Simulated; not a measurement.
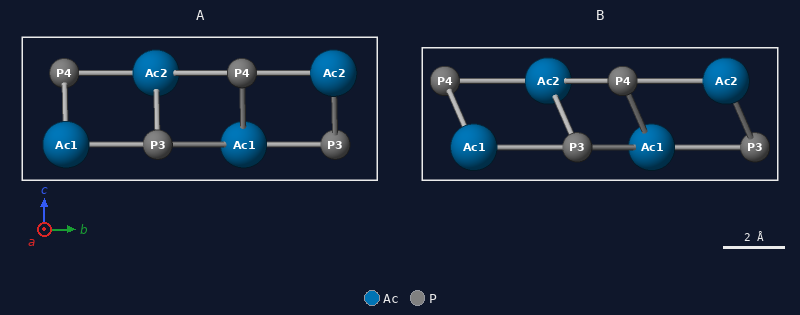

Two geometries of a crystal of AcP (built on the CrB type) (coarse preliminary run), drawn at one scale. One is the start of a relaxation, the other its converged end. Style: ball-and-stick. Shown: the conventional cell (2 times the calculation's cell), along the a axis. Lengths and directions refer to the drawn axes.

All numbers below come from an electronic-structure code, DFT PBEsol, scalar-relativistic, plane waves, PAW. Settings: plane-wave cutoff 600 eV; k-point mesh 6 × 6 × 4; occupations gaussian; smearing width 0.05 eV; no spin polarisation; cell relaxed at fixed volume; force threshold 0.04 eV/Å; at most 40 steps.

Question: Which geometry has the lower energy?

Answer: Structure A is the relaxed one. The largest moves relative to the cell, 0.64 Å, are those of P3 and P4. P4 goes along +b. By element the largest moves are P 0.64 Å, Ac 0.25 Å. The drawn cell changes at constant volume: a 4.417 → 4.099 Å (−7.2 %), b 11.673 → 11.660 Å (−0.1 %), c 4.353 → 4.695 Å (+7.9 %). Near-neighbour distances that change, for instance: P3–P4 2.640 → 3.629 Å, Ac1–P3 3.394 → 3.008 Å, Ac1–P3 (another image) 3.293 → 3.488 Å, Ac1–P4 3.242 → 3.117 Å. The space group stays Cmcm (No. 63). After 6 accepted moves (7 points after the start) the energy has fallen by 385 meV per atom. Largest force component: 0.86 eV/Å at the start, 0.012 eV/Å at the end. The pressure goes from −4.03 to −0.30 GPa. The SCF was repeated once at an unchanged geometry on a basis and grid sized afresh for the cell, which shifted the energy by less than 0.05 meV per atom at most. The run took roughly 5 core-minutes on a shared host.
